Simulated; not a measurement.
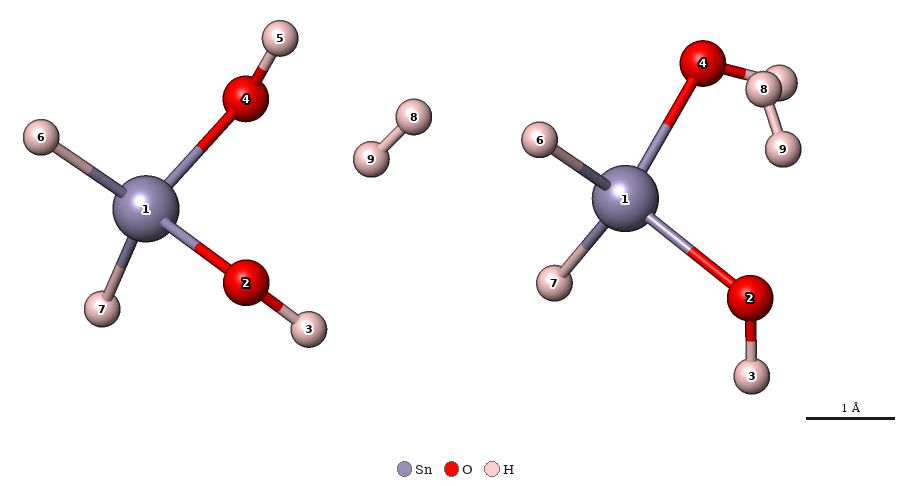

Two geometries of SnH6O2, drawn at one scale. One is the start of a relaxation, the other its converged end. A ball-and-stick model, seen from a free direction.

Level of theory: RKS PBE0-D4/def2-SVP. Settings: no spin polarisation; force threshold 0.03 eV/Å; at most 50 steps.

> Which geometry has the lower energy?

The left one is the relaxed one. The run was meant to prepare an end point of a later path (reaction) calculation, from a guessed geometry; whether the relaxed structure still is that end point isn't judged here. The energy falls by 16.3 kJ/mol in 25 accepted moves (31 points after the start). The largest force component goes from 1.4 to 0.018 eV/Å. The line search rejected the trial steps at points 3, 5, 10, 13, 17, 27 of the run, counted from 0. The forces were under the threshold at step 22 (counted from 0), but the run went on from there. The largest move after the best rigid fit is that of H8, 1.35 Å. By element the largest moves are H 1.35 Å, O 0.66 Å, Sn 0.44 Å. Among the contacts that change: H8–H9 0.719 → 0.764 Å, Sn1–O2 1.973 → 1.989 Å, Sn1–H7 1.720 → 1.705 Å, Sn1–H6 1.701 → 1.705 Å. Bond angles that change, for instance: O2–Sn1–H6 110.9° → 103.1°, O4–Sn1–H6 105.8° → 112.3°, O4–Sn1–H7 109.7° → 103.3°. Among other motions, groups turn about Sn1–O4 by about 95°, Sn1–O2 by about 50°.

Limits of the set-up: the start holds two separate molecules, 2.2 Å apart at their closest, whose relative position is a soft coordinate.

The PBE0-D4/def2-SVP relaxation behind this (9 atoms in its input) needed 64 s of wall time on 2 threads of Arm Neoverse V1, with a peak memory of 0.17 GiB. Launch command: `dft run input.yaml --threads 2 --pin off --max-ram 3072MiB --backend cpu --events-out ev --progress --plain --runs-dir out`. The host was shared, so the time is rough. The program was a development build.
